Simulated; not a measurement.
**Nudged elastic band, with input and output: CH8OSSi2**

- system: CH8OSSi2, SMILES O[SiH2]C[SiH2]S
- method: RKS PBE-D4/6-31G*

It belongs to a series of runs on one base structure; here: band between the two ends. Figures and captions count atoms from 1; the log counts them from 0 in places.

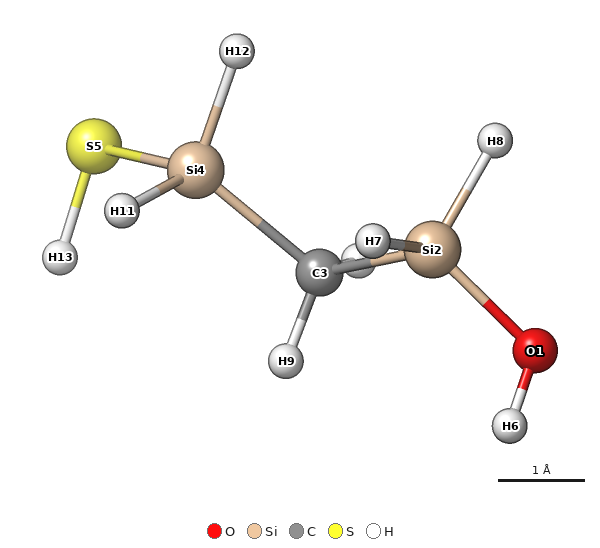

The starting structure (ball-and-stick view, seen at a tilt; atoms are numbered from 1 in the order of the input).

The input
```yaml
crystal:
  periodic: [false, false, false]
  atoms:
    - { symbol: O, position_ang: [-2.491634, 1.403731, 1.096243] }
    - { symbol: Si, position_ang: [-1.478517, 0.092432, 0.807085] }
    - { symbol: C, position_ang: [-0.027574, 0.482814, -0.340572] }
    - { symbol: Si, position_ang: [1.205303, -0.946229, -0.399002] }
    - { symbol: S, position_ang: [2.486269, -0.933161, -2.148395] }
    - { symbol: H, position_ang: [-2.095295, 2.11368, 1.635318] }
    - { symbol: H, position_ang: [-0.919769, -0.463767, 2.092381] }
    - { symbol: H, position_ang: [-2.359642, -0.924584, 0.156528] }
    - { symbol: H, position_ang: [0.505773, 1.389891, 0.000302] }
    - { symbol: H, position_ang: [-0.413435, 0.685671, -1.3555] }
    - { symbol: H, position_ang: [2.027476, -0.932617, 0.856607] }
    - { symbol: H, position_ang: [0.505061, -2.266447, -0.508212] }
    - { symbol: H, position_ang: [3.076184, 0.263886, -1.877982] }
basis:
  gaussian: { orbitals: "6-31G*" }
hamiltonian:
  xc: pbe
  dispersion: d4
neb:
  order_check: false
  images: 5
  f_tol: 0.03
  max_iterations: 60
  spring: 20.0
  final_atoms:
    - { symbol: O, position_ang: [-1.76876445, -0.72735552, 1.42257829] }
    - { symbol: Si, position_ang: [-1.20305556, 0.81382254, 1.0364401] }
    - { symbol: C, position_ang: [0.01314083, 0.75752869, -0.4122353] }
    - { symbol: Si, position_ang: [0.87871183, -0.92016752, -0.4972581] }
    - { symbol: S, position_ang: [2.3977777, -1.01925358, -2.04630679] }
    - { symbol: H, position_ang: [-2.35228189, -1.13220592, 0.75349547] }
    - { symbol: H, position_ang: [-2.3363992, 1.75163033, 0.71115174] }
    - { symbol: H, position_ang: [-0.50568392, 1.2729623, 2.27671185] }
    - { symbol: H, position_ang: [0.76647857, 1.55684155, -0.28104722] }
    - { symbol: H, position_ang: [-0.49585848, 0.9449314, -1.3745347] }
    - { symbol: H, position_ang: [1.48018693, -1.25177114, 0.8350629] }
    - { symbol: H, position_ang: [-0.07590411, -1.99597056, -0.91290011] }
    - { symbol: H, position_ang: [3.22185175, -0.08569256, -1.49635712] }
  initial_path:
    images:
      - { positions_ang: [[-2.491634, 1.403731, 1.096243], [-1.478517, 0.092432, 0.807085], [-0.027574, 0.482814, -0.340572], [1.205303, -0.946229, -0.399002], [2.486269, -0.933161, -2.148395], [-2.095295, 2.11368, 1.635318], [-0.919769, -0.463767, 2.092381], [-2.359642, -0.924584, 0.156528], [0.505773, 1.389891, 0.000302], [-0.413435, 0.685671, -1.3555], [2.027476, -0.932617, 0.856607], [0.505061, -2.266447, -0.508212], [3.076184, 0.263886, -1.877982]] }
      - { positions_ang: [[-2.52480356, 1.16689245, 0.95311901], [-1.36210699, 0.12947943, 0.8980315], [0.02026793, 0.52663692, -0.29497138], [1.11089065, -0.97236495, -0.5074431], [2.44537449, -0.83985145, -2.16982882], [-2.35183335, 1.9589635, 1.34389878], [-0.88114415, -0.00405633, 2.18061887], [-1.95580571, -1.02345874, 0.54087901], [0.64760955, 1.34597075, 0.08891795], [-0.3758252, 0.83163548, -1.2427912], [1.85193825, -1.19477394, 0.71596627], [0.28527056, -2.14519004, -0.7762965], [3.11036753, 0.18541691, -1.7152994]] }
      - { positions_ang: [[-2.55797313, 0.93005389, 0.80999503], [-1.24569697, 0.16652687, 0.988978], [0.06810985, 0.57045984, -0.24937076], [1.01647831, -0.99850089, -0.61588421], [2.40447998, -0.7465419, -2.19126263], [-2.6083717, 1.804247, 1.05247956], [-0.8425193, 0.45565433, 2.26885675], [-1.55196942, -1.12233347, 0.92523001], [0.7894461, 1.30205051, 0.1775339], [-0.3382154, 0.97759996, -1.1300824], [1.6764005, -1.45693088, 0.57532554], [0.06548011, -2.02393308, -1.044381], [3.14455106, 0.10694782, -1.55261679]] }
      - { positions_ang: [[-2.59114269, 0.69321534, 0.66687104], [-1.12928696, 0.2035743, 1.0799245], [0.11595178, 0.61428276, -0.20377013], [0.92206596, -1.02463684, -0.72432531], [2.36358548, -0.65323235, -2.21269645], [-2.86491006, 1.64953051, 0.76106034], [-0.80389445, 0.915365, 2.35709462], [-1.14813313, -1.22120821, 1.30958102], [0.93128266, 1.25813026, 0.26614985], [-0.30060561, 1.12356444, -1.0173736], [1.50086275, -1.71908782, 0.43468481], [-0.15431033, -1.90267611, -1.3124655], [3.1787346, 0.02847873, -1.38993419]] }
      - { positions_ang: [[-2.31701661, 0.21969172, 0.91877346], [-1.15387649, 0.40699038, 1.0654297], [0.08168146, 0.6620314, -0.27325852], [0.90761459, -0.98981373, -0.64863624], [2.37498289, -0.77523943, -2.15723323], [-2.694034, 0.72228503, 0.75853872], [-1.31472937, 1.19412011, 1.80844699], [-0.93398339, -0.38981804, 1.63195797], [0.87634796, 1.35770069, 0.08375082], [-0.3656899, 1.06402009, -1.1364273], [1.49397081, -1.5633156, 0.56814417], [-0.12817492, -1.93377426, -1.17927703], [3.19310698, -0.00957837, -1.4254085]] }
      - { positions_ang: [[-2.04289053, -0.2538319, 1.17067587], [-1.17846603, 0.61040646, 1.0509349], [0.04741114, 0.70978005, -0.34274691], [0.89316321, -0.95499063, -0.57294717], [2.3863803, -0.89724651, -2.10177001], [-2.52315794, -0.20496045, 0.75601709], [-1.82556429, 1.47287522, 1.25979936], [-0.71983365, 0.44157213, 1.95433491], [0.82141327, 1.45727112, -0.0986482], [-0.43077419, 1.00447575, -1.255481], [1.48707887, -1.40754337, 0.70160353], [-0.10203952, -1.96487241, -1.04608857], [3.20747936, -0.04763546, -1.46088281]] }
      - { positions_ang: [[-1.76876445, -0.72735552, 1.42257829], [-1.20305556, 0.81382254, 1.0364401], [0.01314083, 0.75752869, -0.4122353], [0.87871183, -0.92016752, -0.4972581], [2.3977777, -1.01925358, -2.04630679], [-2.35228189, -1.13220592, 0.75349547], [-2.3363992, 1.75163033, 0.71115174], [-0.50568392, 1.2729623, 2.27671185], [0.76647857, 1.55684155, -0.28104722], [-0.49585848, 0.9449314, -1.3745347], [1.48018693, -1.25177114, 0.8350629], [-0.07590411, -1.99597056, -0.91290011], [3.22185175, -0.08569256, -1.49635712]] }
```

Hardware: 2 threads of Intel Xeon @ 2.50GHz (Skylake/Cascade Lake), 16 GiB of memory available, shared host.

Launched with:
```bash
dft run input.yaml --threads 2 --pin off --max-ram 3072MiB --backend cpu --events-out ev --progress --plain --runs-dir out
```

The program's output
```
Engine: dft, x86_64-unknown-linux-gnu
Functional definition: PBE
  parameter kappa = 0.804
  parameter beta = 0.06672455060314922
  exchange = pbe_x(kappa = kappa, mu = beta*pi^2/3)
  correlation = pbe_c(beta = beta)
1284 factors; their error is unknown
mean field evaluation 1: about -29778.2052 eV, gradient 7.1e1 eV
mean field evaluation 2: about -29747.8032 eV, gradient 1.3e2 eV
mean field evaluation 4: about -29788.3443 eV, gradient 1.1e1 eV
mean field evaluation 8: about -29788.6248 eV, gradient 2.2e-1 eV
mean field evaluation 16: about -29788.5240 eV, gradient 2.7e-4 eV
mean field -29788.52397584 eV, -1094.7080647255 hartree, gradient 7.4e-5 eV, S^2 0.000000; 0 other end points of the search recorded, 0 dependent functions left out
the calculation of the forces begins
reference -29788.52401784 eV, -1094.7080662688 hartree; 33, 33 occupied and 70, 70 virtual orbitals, 1284 factors
1284 factors; their error is unknown
mean field evaluation 32: about -29788.5334 eV, gradient 8.6e-4 eV
mean field -29788.53340223 eV, -1094.7084111388 hartree, gradient 6.5e-5 eV, S^2 0.000000; 0 other end points of the search recorded, 0 dependent functions left out
[... from here on the field's lines of each further geometry are left out, up to the last ...]
NEB iter   1: max|band force component| = 5.654e1 eV/Å  barrier→ = 24.9193 eV  barrier← = 24.9401 eV  Δτ_max = 0.2000 Å  (189 SCF iters)
NEB iter   2: max|band force component| = 2.322e1 eV/Å  barrier→ = 8.8081 eV  barrier← = 8.8289 eV  Δτ_max = 0.1979 Å  (148 SCF iters)
NEB iter   3: max|band force component| = 7.972e0 eV/Å  barrier→ = 2.8493 eV  barrier← = 2.8701 eV  Δτ_max = 0.2000 Å  (142 SCF iters)
NEB iter   4: max|band force component| = 3.040e0 eV/Å  barrier→ = 0.9006 eV  barrier← = 0.9214 eV  Δτ_max = 0.1964 Å  (140 SCF iters)
NEB iter   5: max|band force component| = 1.028e0 eV/Å  barrier→ = 0.1863 eV  barrier← = 0.2070 eV  Δτ_max = 0.1083 Å  (144 SCF iters)
NEB iter   6: max|band force component| = 3.016e-1 eV/Å  barrier→ = 0.0507 eV  barrier← = 0.0715 eV  CI = image 4  Δτ_max = 0.0837 Å  (141 SCF iters)
NEB iter   7: max|band force component| = 2.110e-1 eV/Å  barrier→ = 0.0345 eV  barrier← = 0.0553 eV  CI = image 4  Δτ_max = 0.0567 Å  (141 SCF iters)
NEB iter   8: max|band force component| = 1.165e-1 eV/Å  barrier→ = 0.0319 eV  barrier← = 0.0527 eV  CI = image 3  Δτ_max = 0.0930 Å  (143 SCF iters)
NEB iter   9: max|band force component| = 5.873e-2 eV/Å  barrier→ = 0.0313 eV  barrier← = 0.0521 eV  CI = image 3  Δτ_max = 0.1071 Å  (142 SCF iters)
NEB iter  10: max|band force component| = 8.317e-2 eV/Å  barrier→ = 0.0306 eV  barrier← = 0.0514 eV  CI = image 3  Δτ_max = 0.0541 Å  (144 SCF iters)
NEB iter  11: max|band force component| = 9.882e-2 eV/Å  barrier→ = 0.0305 eV  barrier← = 0.0513 eV  CI = image 3  Δτ_max = 0.0270 Å  (142 SCF iters)
NEB iter  12: max|band force component| = 7.820e-2 eV/Å  barrier→ = 0.0304 eV  barrier← = 0.0512 eV  CI = image 3  Δτ_max = 0.0270 Å  (147 SCF iters)
NEB iter  13: max|band force component| = 4.945e-2 eV/Å  barrier→ = 0.0302 eV  barrier← = 0.0510 eV  CI = image 3  Δτ_max = 0.0270 Å  (139 SCF iters)
NEB iter  14: max|band force component| = 3.825e-2 eV/Å  barrier→ = 0.0302 eV  barrier← = 0.0510 eV  CI = image 3  Δτ_max = 0.0270 Å  (148 SCF iters)
the calculation of the forces begins
reference -29788.51485545 eV, -1094.7077295573 hartree; 33, 33 occupied and 70, 70 virtual orbitals, 1284 factors
1284 factors; their error is unknown
mean field evaluation 704: about -29788.4925 eV, gradient 2.8e-2 eV
mean field -29788.49246740 eV, -1094.7069068115 hartree, gradient 7.0e-6 eV, S^2 0.000000; 1 other end points of the search recorded, 0 dependent functions left out
the calculation of the forces begins
reference -29788.49250991 eV, -1094.7069083737 hartree; 33, 33 occupied and 70, 70 virtual orbitals, 1284 factors
NEB iter  15: max|band force component| = 2.291e-2 eV/Å  barrier→ = 0.0302 eV  barrier← = 0.0510 eV  CI = image 3  Δτ_max = 0.0000 Å  (268 SCF iters)
```

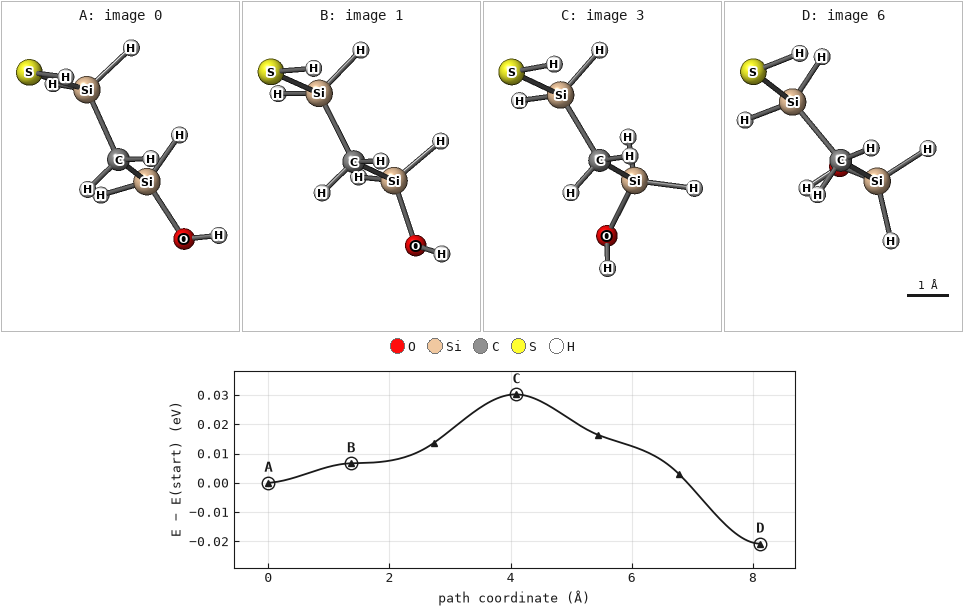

Images of the last band (counted from 0; ball-and-stick, seen at an oblique angle) above the energy along the path; the line is a cubic interpolation that uses the forces. The highest image is number 3, 0.030 eV above the start and 0.051 eV above the end (the climbing image); the end lies 0.021 eV below the start. The path is 8.12 Å long. The band converged in 15 iterations.

```
Total energy: -29788.81169498 eV, -1094.7186382089 hartree
Atom 0 at    -2.720080     0.621570     0.660950 Å, force     0.010305     0.003714     0.003141 eV/Å
Atom 1 at    -1.174967     0.247915     1.213078 Å, force    -0.007727     0.002316    -0.003354 eV/Å
Atom 2 at     0.180051     0.618705    -0.066350 Å, force    -0.002315    -0.001867     0.000468 eV/Å
Atom 3 at     0.922702    -0.981049    -0.736350 Å, force    -0.001349     0.001513    -0.001031 eV/Å
Atom 4 at     2.335032    -0.703192    -2.360218 Å, force     0.001217     0.000140    -0.000511 eV/Å
Atom 5 at    -2.844918     1.558309     0.416854 Å, force    -0.002363    -0.004568     0.000028 eV/Å
Atom 6 at    -0.844671     0.980648     2.487960 Å, force     0.000077    -0.000091    -0.000401 eV/Å
Atom 7 at    -1.246382    -1.218750     1.504011 Å, force     0.000196    -0.000816     0.000587 eV/Å
Atom 8 at     0.969040     1.243143     0.389293 Å, force     0.001001    -0.000126     0.000035 eV/Å
Atom 9 at    -0.244826     1.188959    -0.912408 Å, force     0.001185    -0.000056    -0.000172 eV/Å
Atom 10 at     1.570937    -1.728439     0.392908 Å, force    -0.000298    -0.000655     0.000740 eV/Å
Atom 11 at    -0.142683    -1.834753    -1.349734 Å, force     0.000301     0.000247     0.000373 eV/Å
Atom 12 at     3.260965    -0.027765    -1.625194 Å, force    -0.000229     0.000250     0.000098 eV/Å
Dipole moment:     0.065232     0.550475     0.217893 e Å
this run last wrote the band of iteration 15 to [file]
```

The last band as extended XYZ (Å, eV, eV/Å)
```
13
Properties=species:S:1:pos:R:3:forces:R:3 image=0 energy=-29788.84184
O    -2.4916    1.4037    1.0962    0.0006  -0.0017   0.0009
Si   -1.4785    0.0924    0.8071    0.0033  -0.0009  -0.0004
C    -0.0276    0.4828   -0.3406   -0.0014   0.0011   0.0000
Si    1.2053   -0.9462   -0.3990   -0.0013  -0.0003   0.0014
S     2.4863   -0.9332   -2.1484    0.0003  -0.0006  -0.0008
H    -2.0953    2.1137    1.6353   -0.0006   0.0020   0.0005
H    -0.9198   -0.4638    2.0924   -0.0007   0.0000   0.0003
H    -2.3596   -0.9246    0.1565   -0.0015  -0.0003  -0.0013
H     0.5058    1.3899    0.0003   -0.0005   0.0004   0.0000
H    -0.4134    0.6857   -1.3555    0.0013   0.0001  -0.0008
H     2.0275   -0.9326    0.8566    0.0005   0.0004   0.0002
H     0.5051   -2.2664   -0.5082    0.0000  -0.0002   0.0002
H     3.0762    0.2639   -1.8780    0.0000   0.0001  -0.0002
13
Properties=species:S:1:pos:R:3:forces:R:3 image=1 energy=-29788.83520
O    -2.5799    1.3035    1.0190    0.0108  -0.0020   0.0010
Si   -1.3733    0.1308    0.9888   -0.0028  -0.0033  -0.0024
C    -0.0635    0.4395   -0.3403    0.0006  -0.0010   0.0061
Si    1.1120   -1.0181   -0.5773    0.0009  -0.0003   0.0003
S     2.5896   -0.7036   -2.1338   -0.0008   0.0016   0.0000
H    -2.2679    2.1947    1.2652   -0.0060   0.0020  -0.0004
H    -0.6656    0.0257    2.3150   -0.0018   0.0004  -0.0020
H    -2.1033   -1.1420    0.6991    0.0009   0.0033   0.0002
H     0.5301    1.3359   -0.0785    0.0000  -0.0005  -0.0017
H    -0.5605    0.6445   -1.3062   -0.0010  -0.0002  -0.0002
H     1.7940   -1.3332    0.7228   -0.0008   0.0006  -0.0003
H     0.3706   -2.2284   -1.0531   -0.0001   0.0003   0.0003
H     3.2380    0.3159   -1.5060    0.0001  -0.0009  -0.0008
13
Properties=species:S:1:pos:R:3:forces:R:3 image=2 energy=-29788.82825
O    -2.7049    0.9694    0.9110    0.0215  -0.0116   0.0074
Si   -1.2319    0.1822    1.1264   -0.0192   0.0101  -0.0042
C     0.0195    0.5459   -0.2511   -0.0128  -0.0034  -0.0001
Si    1.0011   -1.0036   -0.6948    0.0020  -0.0003  -0.0021
S     2.5443   -0.6875   -2.1860    0.0056   0.0031   0.0049
H    -2.6372    1.9405    0.8427    0.0032   0.0061   0.0038
H    -0.5889    0.5383    2.4414    0.0035  -0.0065  -0.0040
H    -1.6000   -1.2685    1.1346   -0.0027   0.0052  -0.0039
H     0.7017    1.3588    0.0552   -0.0013   0.0027  -0.0041
H    -0.5103    0.8777   -1.1628    0.0005  -0.0048  -0.0011
H     1.6007   -1.5941    0.5494   -0.0014   0.0023   0.0024
H     0.1029   -2.0130   -1.3377    0.0025  -0.0024   0.0019
H     3.3230    0.1191   -1.4134   -0.0014  -0.0005  -0.0008
13
Properties=species:S:1:pos:R:3:forces:R:3 image=3 energy=-29788.81165
O    -2.7201    0.6216    0.6610    0.0103   0.0037   0.0031
Si   -1.1750    0.2479    1.2131   -0.0077   0.0023  -0.0034
C     0.1801    0.6187   -0.0664   -0.0023  -0.0019   0.0005
Si    0.9227   -0.9810   -0.7363   -0.0013   0.0015  -0.0010
S     2.3350   -0.7032   -2.3602    0.0012   0.0001  -0.0005
H    -2.8449    1.5583    0.4169   -0.0024  -0.0046   0.0000
H    -0.8447    0.9806    2.4880    0.0001  -0.0001  -0.0004
H    -1.2464   -1.2188    1.5040    0.0002  -0.0008   0.0006
H     0.9690    1.2431    0.3893    0.0010  -0.0001   0.0000
H    -0.2448    1.1890   -0.9124    0.0012  -0.0001  -0.0002
H     1.5709   -1.7284    0.3929   -0.0003  -0.0007   0.0007
H    -0.1427   -1.8348   -1.3497    0.0003   0.0002   0.0004
H     3.2610   -0.0278   -1.6252   -0.0002   0.0003   0.0001
13
Properties=species:S:1:pos:R:3:forces:R:3 image=4 energy=-29788.82540
O    -2.6129   -0.0379    0.6156    0.0110   0.0066  -0.0003
Si   -1.1345    0.4536    1.2479   -0.0023  -0.0033  -0.0045
C     0.2016    0.6743   -0.0776   -0.0069  -0.0046   0.0024
Si    0.9396   -0.9743   -0.6233   -0.0170  -0.0101  -0.0136
S     2.1728   -0.8475   -2.4049    0.0061   0.0102   0.0180
H    -3.0430    0.6178    0.0350   -0.0023  -0.0084  -0.0019
H    -1.2629    1.7415    2.0212   -0.0019   0.0028  -0.0026
H    -0.7485   -0.6466    2.1865   -0.0003   0.0039   0.0021
H     1.0029    1.3180    0.3317    0.0079   0.0004   0.0056
H    -0.2160    1.2016   -0.9552    0.0040   0.0023   0.0041
H     1.7273   -1.5505    0.5170    0.0043   0.0003  -0.0020
H    -0.1316   -1.9379   -1.0273   -0.0059  -0.0009   0.0068
H     3.1254   -0.0469   -1.8519    0.0034   0.0009  -0.0140
13
Properties=species:S:1:pos:R:3:forces:R:3 image=5 energy=-29788.83880
O    -2.2823   -0.5426    1.0443    0.0272   0.0049   0.0120
Si   -1.1411    0.6875    1.1648   -0.0145  -0.0025   0.0059
C     0.0816    0.6965   -0.2783    0.0052   0.0044   0.0080
Si    0.9387   -0.9645   -0.5410   -0.0074  -0.0016  -0.0020
S     2.3345   -0.9654   -2.2032   -0.0065   0.0045   0.0017
H    -2.9042   -0.4518    0.2987   -0.0115  -0.0069  -0.0132
H    -1.7896    2.0461    1.2513   -0.0006  -0.0066  -0.0054
H    -0.4163    0.3977    2.4405    0.0061   0.0118   0.0042
H     0.8469    1.4673   -0.0602    0.0032  -0.0014  -0.0024
H    -0.4203    1.0036   -1.2140    0.0019  -0.0024  -0.0056
H     1.6358   -1.3545    0.7300   -0.0044  -0.0069   0.0008
H    -0.0319   -2.0331   -0.9310   -0.0118  -0.0031  -0.0057
H     3.1682   -0.0216   -1.6870    0.0132   0.0058   0.0017
13
Properties=species:S:1:pos:R:3:forces:R:3 image=6 energy=-29788.86263
O    -1.7688   -0.7274    1.4226   -0.0011  -0.0090   0.0047
Si   -1.2031    0.8138    1.0364    0.0019   0.0083  -0.0067
C     0.0131    0.7575   -0.4122   -0.0002   0.0011   0.0004
Si    0.8787   -0.9202   -0.4973    0.0067   0.0014  -0.0031
S     2.3978   -1.0193   -2.0463   -0.0038  -0.0042  -0.0059
H    -2.3523   -1.1322    0.7535    0.0005   0.0036  -0.0012
H    -2.3364    1.7516    0.7112    0.0001  -0.0011   0.0014
H    -0.5057    1.2730    2.2767   -0.0013  -0.0004   0.0001
H     0.7665    1.5568   -0.2810   -0.0012  -0.0029   0.0002
H    -0.4959    0.9449   -1.3745    0.0003   0.0000   0.0020
H     1.4802   -1.2518    0.8351   -0.0032  -0.0006   0.0037
H    -0.0759   -1.9960   -0.9129    0.0005   0.0002   0.0011
H     3.2219   -0.0857   -1.4964    0.0008   0.0034   0.0034
```

Key numbers

```json
{"quantity": "outcome", "value": "converged"}
{"quantity": "barrier, forward", "value": "0.030 eV"}
{"quantity": "barrier, backward", "value": "0.051 eV"}
{"quantity": "wall time", "value": "3.2 min (CPU time 6.2 min)"}
{"quantity": "peak memory", "value": "0.18 GiB"}
```

Notes

The order of the saddle point was not checked.
